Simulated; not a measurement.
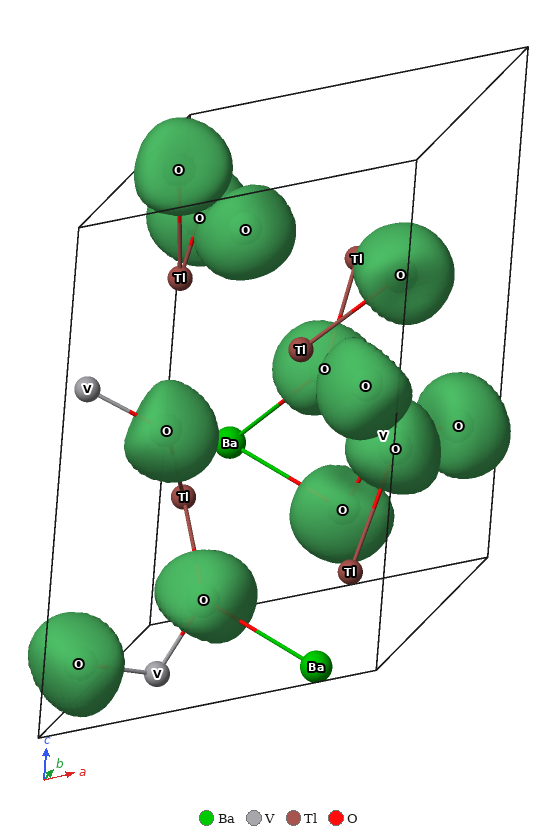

Figure 1: Ba$_{2}$Tl$_{5}$V$_{3}$O$_{12}$. Isosurface of the ELF at 0.65 (green), seen slightly off an axis. Only the valence region is drawn (cores and ρ < 0.01 e/Å³ removed). Sticks mark near contacts.

Space group P1; a generated structure, not necessarily the stable one; not relaxed (largest force 0.5 eV/Å); computed pressure about −2 GPa in this cell; computed without spin polarisation.

Computed with DFT r2SCAN, scalar-relativistic, plane waves, PAW.

Core electrons are frozen (PAW), and the valence fields are smoothed inside the atomic spheres.

```xyz
22
Lattice="6.6527 0.0495 0.0202 2.8607 8.3646 0.0038 2.6828 2.4694 9.1957" Properties=species:S:1:pos:R:3 pbc="T T T"
Ba    5.5442    0.4859    0.2246
Ba    5.0453    8.8099    3.1356
V     7.8851    6.7879    3.1058
V     2.5747    2.3174    0.3028
V     2.2646    2.2781    6.0800
Tl    3.7844    4.2101    3.2255
Tl    6.5448    4.4409    5.5815
Tl    8.1264    9.0456    6.1615
Tl    6.6930    4.4787    1.0881
Tl    4.6212    7.2113    6.8375
O     3.6229    2.1646    4.9879
O     8.0188    5.0381    3.1811
O     3.7266    2.1571    1.5981
O     7.5372    1.8755    5.1646
O     4.9576    6.4604    9.0991
O     7.0474    7.3889    4.4932
O     8.6870    3.8848    6.7561
O     6.8904    7.1927    1.7495
O     1.1117    1.6298    0.9364
O     5.2975    9.5590    7.4268
O     5.9073    3.9074    8.2110
O     9.3999    7.5353    2.8601
```

### Describe the localisation domains.

The ELF exceeds this value in twelve regions wrapped around O (the valence shell of each), counted in one cell of 22 atoms. Any copies at cell faces, edges or corners count once. Profiles from the grid: V–O (1.69 Å): the ELF peaks at about 0.75 in the valence shell of O, 0.5 Å from its nucleus, and is about 0.30 at the midpoint. Tl–O (2.41 Å): the ELF is about 0.15 at the midpoint; no localised pair shows between them.

Cost: the r2SCAN single point behind this (22 atoms in its input) needed 7.1 min of wall time on 5 threads of Intel Xeon Platinum 8375C (Ice Lake), with a peak memory of 8.5 GiB. The command was `dft run input.yaml --threads 5 --pin off --max-ram 17920MiB --backend cpu --events-out ev --progress --plain --runs-dir out`. The host was shared, and the program was a development build.
